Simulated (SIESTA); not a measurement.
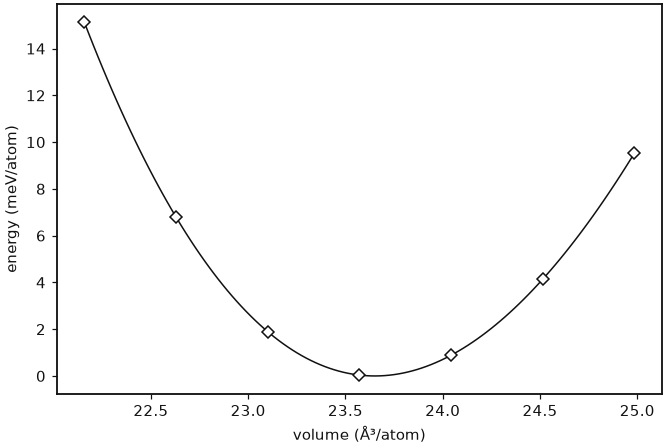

**Figure.** Energy against volume for AlCl₂, space group P4mm (No. 99) (cell built by us, not taken from a database).

A third-order Birch–Murnaghan fit gives V0 = 23.65 Å³/atom, B0 = 45.2 GPa and B′ = 4.9. The energy is 15.14 meV/atom at volume 22.16 Å³/atom and 9.53 meV/atom at 24.99 Å³/atom; the lowest computed point is at volume 23.57 Å³/atom (0.04 meV/atom).

Computed with SIESTA 5.4.2: DFT in numerical atomic orbitals with pseudopotentials, no spin polarisation; energies at scaled volumes of the given cell, shape and fractions fixed, counted from the fit's minimum, third-order Birch-Murnaghan fit. Level: PBEsol.

k mesh 4×4×5; occupations Fermi–Dirac; smearing width 0.05 eV; potentials PseudoDojo 0.4 standard, converted to PSML; program settings basis DZ, mesh cutoff 800 Ry.

Cell as given: a = 4.595 Å, b = 4.595 Å, c = 3.349 Å, α = 90.00°, β = 90.00°, γ = 90.00°; 3 atoms.

Keep in mind: basis without polarisation orbitals; shape and atomic fractions are frozen while scaling, which makes layered, chain and framework solids too stiff.

Input file:
```
from ase import Atoms
from ase.calculators.siesta import Siesta
from ase.units import Ry, GPa
from ase.eos import EquationOfState

atoms = Atoms(
    ['Al', 'Cl', 'Cl'],
    cell=[
        [4.59537891, 0.0, 0.0],
        [0.0, 4.59538, 0.0],
        [0.0, 0.0, 3.34859362],
    ],
    scaled_positions=[
        [0.0, 0.0, 0.644971],
        [0.5, 0.0, 0.299928],
        [0.0, 0.5, 0.299928],
    ],
    pbc=True,
)

fdf = {
    'SCFMustConverge': False,
    'OccupationFunction': 'FD',
    'ElectronicTemperature': '0.05 eV',
    'MaxSCFIterations': '120',
    'SCF.Mixer.Method': 'Pulay',
    'SCF.Mixer.Weight': '0.25',
    'SCF.Mixer.History': '8',
    'SCF.DM.Tolerance': '5.0e-05',
    'SCF.H.Tolerance': '1.0e-03 eV',
    'WriteForces': 'true',
    'Charge.Mulliken': 'end',
    'PAO.Basis': ['Al.1 2', 'n=3 0 2', '  7.312 0.000', 'n=3 1 2', '  9.500 0.000'],
}
calc = Siesta(
    label="AlCl2",
    command="siesta < PREFIX.fdf > PREFIX.out",
    pseudo_path="pseudos",
    pseudo_qualifier="",
    xc=('GGA', 'PBEsol'),
    basis_set="DZ",
    mesh_cutoff=800 * Ry,
    energy_shift=0.002 * Ry,
    kpts=[4, 4, 5],
    spin="non-polarized",
    fdf_arguments=fdf,
)
atoms.calc = calc

cell0 = atoms.cell.copy()
volumes, energies = [], []
for x in [0.94, 0.96, 0.98, 1.0, 1.02, 1.04, 1.06]:
    atoms.set_cell(cell0 * x ** (1 / 3), scale_atoms=True)
    volumes.append(atoms.get_volume() / len(atoms))
    energies.append(atoms.get_potential_energy(force_consistent=True) / len(atoms))
    print(f"V = {volumes[-1]:.5f} A^3/atom   F = {energies[-1]:.6f} eV/atom", flush=True)
v0, e0, b0 = EquationOfState(volumes, energies, eos="birchmurnaghan").fit()
print(f"v0 = {v0:.4f} A^3/atom, e0 = {e0:.5f} eV/atom, B0 = {b0 / GPa:.1f} GPa")
```

Command:
```bash
python run.py
```

Timing: the PBEsol equation of state behind this (3 atoms in its input) needed 2.5 min (wall time) on one thread of AMD EPYC 7B13 (Zen 3). The host was shared with other jobs, which can slow a run.
